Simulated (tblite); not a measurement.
Run report: SiNH$_{5}$O$_{2}$, molecular dynamics

SiNH$_{5}$O$_{2}$, computed with GFN2-xTB Langevin dynamics, gas phase (tblite 0.8.0).

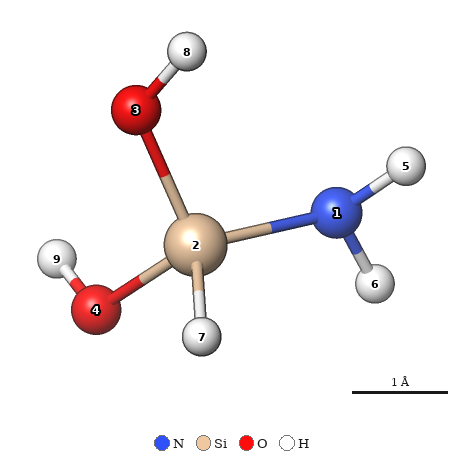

*The input geometry (ball-and-stick view, seen at a tilt; atoms are numbered from 1 in the order of the input).*

**The input**
```
{"job": {"kind": "md", "xc": "GFN2-xTB", "basis": "xTB", "temperature": 300, "steps": 2000, "every": 50}, "charge": 0, "multiplicity": 1}
N      1.287389     0.086687    -0.313017
Si    -0.294322    -0.137660     0.352428
O     -1.205873     1.138979    -0.089365
O     -0.958961    -1.474053    -0.267980
H      1.806850     0.915951    -0.077007
H      1.906635    -0.706771    -0.299844
H     -0.371173    -0.375199     1.787017
H     -0.893580     2.025726     0.054053
H     -1.263403    -1.467668    -1.171466
```

The first line tells a small driver script what to run in tblite; the rest is the geometry in Å.

Launch command:
```bash
OMP_NUM_THREADS=1 python <driver script> task.json out
```

**What the program printed**
```
t/fs     T/K      E/eV
    0.0   279.1   -420.28391
   25.0   167.0   -420.02283
   50.0   182.3   -420.05843
   75.0   303.8   -420.03135
  100.0   374.4   -420.07149
  125.0   364.2   -419.67825
  150.0   348.4   -419.69576
  175.0   352.8   -419.64784
  200.0   473.1   -419.88119
  225.0   488.1   -420.04703
  250.0   296.4   -419.82374
  275.0   409.4   -419.87117
  300.0   246.3   -419.61349
  325.0   324.4   -419.93327
  350.0   306.4   -419.66555
  375.0   530.4   -419.88249
  400.0   328.4   -419.84250
  425.0   398.4   -419.69290
  450.0   364.6   -419.90813
  475.0   462.6   -420.08309
  500.0   477.8   -419.91812
  525.0   243.9   -419.62540
  550.0   275.5   -419.63528
  575.0   354.8   -419.88609
  600.0   287.7   -419.92740
  625.0   315.7   -419.94414
  650.0   323.8   -419.92360
  675.0   347.9   -419.90350
  700.0   322.3   -419.78943
  725.0   373.3   -419.80168
  750.0   410.0   -419.71863
  775.0   686.4   -419.79117
  800.0   522.6   -419.80413
  825.0   388.4   -419.50628
  850.0   438.7   -419.50987
  875.0   644.3   -419.67158
  900.0   414.4   -419.43128
  925.0   470.4   -419.60220
  950.0   677.2   -419.80540
  975.0   672.7   -419.85459
 1000.0   548.4   -419.79647
```

**Trajectory as extended XYZ (Å, eV, eV/Å), 11 of the 41 frames kept, from step=0 to step=40**
```
9
Properties=species:S:1:pos:R:3:forces:R:3 step=0 time_fs=0.0 energy=-420.28391 temperature=279.1
N     1.2874    0.0867   -0.3130   -0.0004  -0.0050  -0.0010
Si   -0.2943   -0.1377    0.3524    0.0008  -0.0003   0.0009
O    -1.2059    1.1390   -0.0894    0.0030   0.0059   0.0014
O    -0.9590   -1.4741   -0.2680   -0.0003   0.0015  -0.0011
H     1.8068    0.9160   -0.0770    0.0007   0.0006   0.0006
H     1.9066   -0.7068   -0.2998   -0.0017   0.0041   0.0004
H    -0.3712   -0.3752    1.7870    0.0000   0.0004  -0.0008
H    -0.8936    2.0257    0.0541   -0.0024  -0.0063  -0.0010
H    -1.2634   -1.4677   -1.1715    0.0003  -0.0008   0.0005
9
Properties=species:S:1:pos:R:3:forces:R:3 step=4 time_fs=100.0 energy=-420.07149 temperature=374.4
N     1.2984    0.1776    0.0216    1.9690   1.2049   0.1742
Si   -0.3066   -0.1646    0.3817   -2.5842  -0.7987  -0.4249
O    -1.1520    1.0725   -0.3187    0.2953  -0.1494   0.6558
O    -0.9691   -1.4575   -0.4255    1.0879   0.5128   1.1514
H     1.7923    1.0073    0.3935   -0.7856  -0.6159  -0.3716
H     1.9543   -0.5628    0.1056    0.3943  -0.6986  -0.0723
H    -0.6989   -0.4731    1.7651    0.1722   0.1961  -0.1923
H    -0.8781    1.9250   -0.0003   -0.1720   0.2726  -0.1611
H    -1.3773   -1.2031   -1.2305   -0.3769   0.0763  -0.7592
9
Properties=species:S:1:pos:R:3:forces:R:3 step=8 time_fs=200.0 energy=-419.88119 temperature=473.1
N     1.3232    0.0344    0.2355   -0.0246   1.7242   1.9755
Si   -0.4229   -0.1199    0.3480    1.3317   0.2848  -0.0745
O    -1.2670    1.1186   -0.3131    0.0809  -0.7537  -0.0531
O    -0.6475   -1.4129   -0.5851    4.1322  -0.3039   3.0761
H     1.8344    0.5000    1.0632   -1.0162  -1.1219  -1.8800
H     1.8367   -0.7416   -0.1193    0.1870  -0.3030   0.0376
H    -0.8622   -0.3589    1.7037   -0.1975   0.0063   0.2255
H    -1.0849    2.0082   -0.0734    0.1332   0.5386   0.1766
H    -1.3474   -1.3879   -1.0987   -4.6269  -0.0715  -3.4838
9
Properties=species:S:1:pos:R:3:forces:R:3 step=12 time_fs=300.0 energy=-419.61349 temperature=246.3
N     1.3272   -0.0444    0.4582    0.2960   0.3106  -1.4599
Si   -0.4257   -0.2068    0.2053    1.7950   1.5700   0.2013
O    -0.9945    1.3177    0.0040    0.5302  -0.1285  -1.0321
O    -0.8881   -1.3755   -0.7911    1.6186  -0.7134   2.5316
H     1.8960    0.5749   -0.1629   -1.0236  -0.3747   0.7150
H     1.8809   -0.9001    0.4512   -0.5431   0.0583   0.1995
H    -0.7818   -0.4337    1.5221   -0.7063  -0.9306   1.7451
H    -1.7624    1.7529    0.3463   -0.0980  -0.2770   0.1840
H    -1.3419   -1.2556   -1.5506   -1.8688   0.4852  -3.0845
9
Properties=species:S:1:pos:R:3:forces:R:3 step=16 time_fs=400.0 energy=-419.84250 temperature=328.4
N     1.3054   -0.2404    0.6174   -1.5349   3.6653  -0.7111
Si   -0.4694   -0.1843    0.2284    1.5505   1.1411   1.3182
O    -0.9273    1.3547   -0.2138    0.2091  -1.2199  -0.3570
O    -0.9037   -1.3101   -0.8279    0.3340  -0.5761   1.9591
H     1.7017    0.6823    1.0311   -0.8597  -2.2390  -0.8262
H     1.6789   -1.0122    1.0736    0.5166  -1.2074   0.7698
H    -1.2784   -0.4293    1.4015   -0.1382  -0.2343   0.2000
H    -0.4686    2.1376    0.0457    0.2491   0.1206   0.1654
H    -1.0147   -1.0342   -1.6869   -0.3266   0.5495  -2.5182
9
Properties=species:S:1:pos:R:3:forces:R:3 step=20 time_fs=500.0 energy=-419.91812 temperature=477.8
N     1.1271   -0.3636    0.8053    1.2889  -1.4615  -1.2603
Si   -0.4723   -0.1005    0.2616   -0.0407  -0.0500  -1.5845
O    -0.8757    1.3705   -0.3929    1.1476  -0.3857   0.0839
O    -0.7582   -1.2760   -0.8761    0.7225   0.6915   0.7655
H     1.3265   -0.0477    1.7171    0.3676   0.2530   0.7737
H     1.7129   -1.2112    0.5681   -1.2185   1.5042   0.3195
H    -1.2589   -0.0862    1.4215   -1.0885  -0.1198   0.9093
H    -0.1592    1.8365   -0.8448   -0.5648  -0.1857   0.1714
H    -1.6374   -1.6026   -0.9049   -0.6140  -0.2460  -0.1784
9
Properties=species:S:1:pos:R:3:forces:R:3 step=24 time_fs=600.0 energy=-419.92740 temperature=287.7
N     1.0473   -0.1815    0.7762    2.6631  -0.4399   1.2310
Si   -0.5266   -0.1828    0.1967   -0.5543  -0.1436  -0.0439
O    -0.8456    1.3712   -0.1157    0.3733   1.2259  -1.6081
O    -0.6045   -1.3494   -0.9622    1.8505   0.4738   1.5778
H     1.3300    0.5448    1.4851   -0.3773  -1.4450  -1.1544
H     1.6180   -1.0630    0.8202   -0.8828   1.5399   0.1551
H    -1.5548   -0.3713    1.1805   -0.4555  -0.1886   0.2691
H    -0.3731    1.9151   -0.8027   -0.7046  -0.9961   1.1650
H    -1.3425   -1.2428   -1.4849   -1.9125  -0.0266  -1.5916
9
Properties=species:S:1:pos:R:3:forces:R:3 step=28 time_fs=700.0 energy=-419.78943 temperature=322.3
N     1.1348   -0.1433    0.7538   -2.0300   1.7326  -0.3921
Si   -0.5145   -0.1493    0.2741   -1.5200   1.4486   0.1818
O    -1.1410    1.3082   -0.3411    0.5755  -1.0772  -0.0972
O    -0.3752   -1.2920   -0.8481    0.4191  -0.2265  -0.5840
H     1.4820    0.2724    1.5593    0.2620   1.1641   1.4368
H     1.6887   -0.8943    0.5703    1.4130  -2.4840  -0.8936
H    -1.7011   -0.4621    1.1944    1.0705   0.1605  -0.3594
H    -1.2551    1.4996   -1.2879    0.3567  -0.3591   0.8871
H    -1.0548   -1.9112   -1.0321   -0.5467  -0.3590  -0.1793
9
Properties=species:S:1:pos:R:3:forces:R:3 step=32 time_fs=800.0 energy=-419.80413 temperature=522.6
N     1.0583    0.2272    0.8047    2.1593  -0.3989  -0.1191
Si   -0.4953   -0.2613    0.2500    0.7693   0.5584  -0.7870
O    -1.0780    1.1711   -0.2701   -1.4686   1.6832   0.9080
O    -0.4021   -1.3734   -0.9457   -0.7950   0.3024  -0.7319
H     1.6523    0.6488    0.0498   -0.9398  -0.3472   0.8666
H     1.7307   -0.3884    1.3119   -1.1671   0.4757  -0.4877
H    -1.5052   -0.6995    1.1092   -0.6850  -0.6929   1.3563
H    -1.5545    1.7878    0.3842    1.2833  -1.5219  -1.5779
H    -1.1586   -1.4073   -1.5634    0.8436  -0.0589   0.5726
9
Properties=species:S:1:pos:R:3:forces:R:3 step=36 time_fs=900.0 energy=-419.43128 temperature=414.4
N     1.0886    0.3473    0.7224   -1.8982   1.4316  -3.2794
Si   -0.4767   -0.2172    0.2850   -0.7324  -0.1738   0.6268
O    -1.1684    1.0696   -0.4795   -0.0370   0.4519   0.1444
O    -0.3695   -1.5292   -0.7550    0.2084   1.4054   1.5474
H     1.4199    1.0504   -0.0219    0.2564  -1.6173   2.3813
H     1.4790   -0.0113    1.5262    1.6965  -0.0528   1.0427
H    -1.4606   -0.3093    1.5820    1.1497  -0.3901  -1.2818
H    -1.1919    1.8995    0.0297   -0.0100  -0.8354  -0.5627
H    -1.0949   -1.5920   -1.3448   -0.6334  -0.2196  -0.6186
9
Properties=species:S:1:pos:R:3:forces:R:3 step=40 time_fs=1000.0 energy=-419.79647 temperature=548.4
N     1.1348    0.4871    0.6484    0.0355  -2.0551   1.2210
Si   -0.4899   -0.1861    0.3316    1.6682   3.5095  -2.0307
O    -1.1584    0.8807   -0.7940    0.3786  -2.0895   0.3930
O    -0.4310   -1.5307   -0.4545    0.2556  -2.0903   0.2662
H     1.0997    1.3587    1.1131   -0.1977   1.2405   0.0933
H     1.7305   -0.0526    1.3363   -0.8577   0.2929  -1.3240
H    -1.4471   -0.2322    1.3087   -1.3798  -0.3578   1.9115
H    -1.1556    1.8009   -0.7208    0.1101   1.4037   0.2773
H    -0.4835   -1.6948   -1.3731   -0.0129   0.1461  -0.8076
```

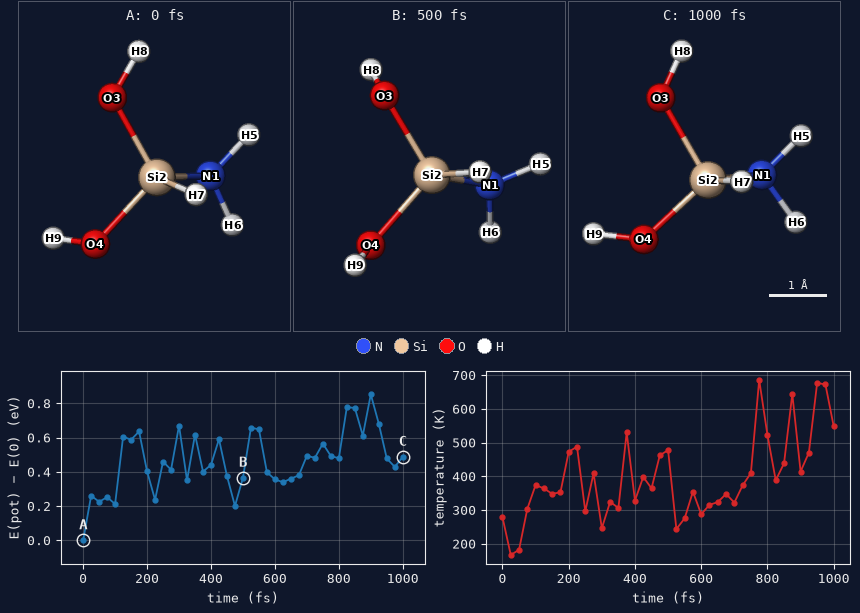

*Frames of the molecular dynamics (ball-and-stick, seen at a tilt) above the curves, on which the letters mark them.*

The trajectory kept here has 41 frames over 1000 fs. The temperature starts at 279 K, ranges from 167 to 686 K and averages 438 K over the second half. The potential energy ends 0.487 eV above its first value. After an unweighted best fit of the last frame on the first, the root-mean-square displacement is 0.16 Å, and H9 has moved furthest (0.33 Å).

**Results in brief**

| quantity | value |
| --- | --- |
| outcome | finished |
| mean temperature over the second half | 438 K |
| trajectory | 41 frames kept, 1000 fs |
| hardware | 1 CPU thread, shared host |
| wall time | 23 s |
| peak memory | 0.19 GiB |
